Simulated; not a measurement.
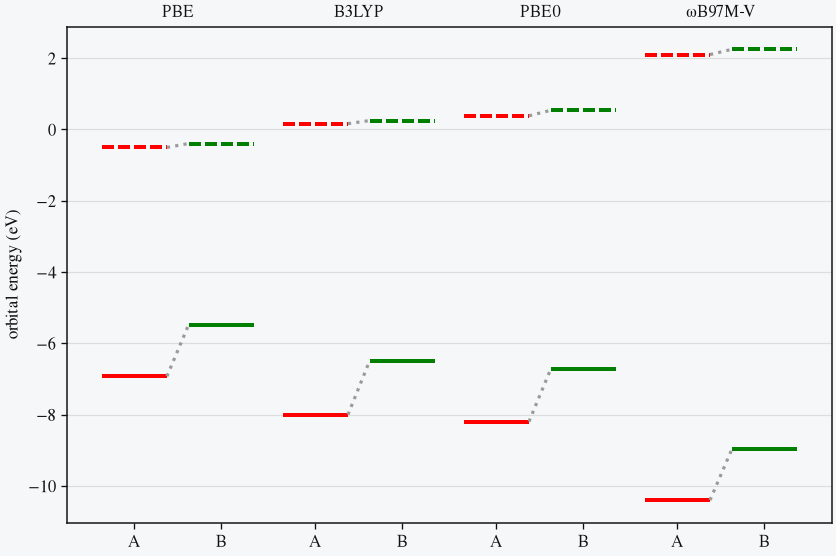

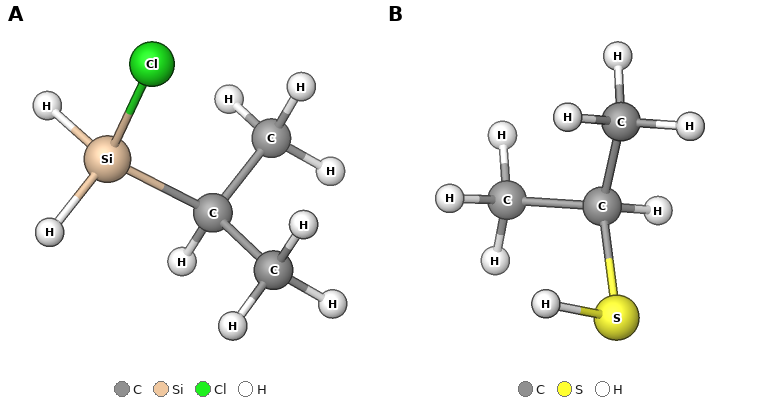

One change: A, C₃H₉ClSi (SMILES CC(C)[SiH2]Cl), becomes B, C₃H₈S (SMILES CC(C)S). SiH₂Cl (bound through Si) on C is replaced by SH. HOMO (solid) and LUMO (dashed) computed in def2-TZVPP at PBE0-D4/def2-TZVP geometries, both minima by their frequencies, gas phase. Empty levels above zero depend strongly on the basis.

What does the change do to HOMO and LUMO?

PBE: the HOMO rises by 1.45 eV, the LUMO rises by 0.11 eV, and the separation goes from 6.42 to 5.08 eV. B3LYP: the HOMO rises by 1.51 eV, the LUMO rises by 0.09 eV, and the separation goes from 8.16 to 6.74 eV. PBE0: the HOMO rises by 1.47 eV, the LUMO rises by 0.15 eV, and the separation goes from 8.58 to 7.26 eV. ωB97M-V: the HOMO rises by 1.42 eV, the LUMO rises by 0.15 eV, and the separation goes from 12.50 to 11.22 eV.

Do the functionals agree on the effect?

They agree on the direction for both levels; the HOMO shift lies between 1.42 and 1.51 eV and the LUMO shift between 0.09 and 0.15 eV, while the separations themselves differ by up to 6.1 eV between functionals.

Known limits of this run: one conformer of each flexible molecule.
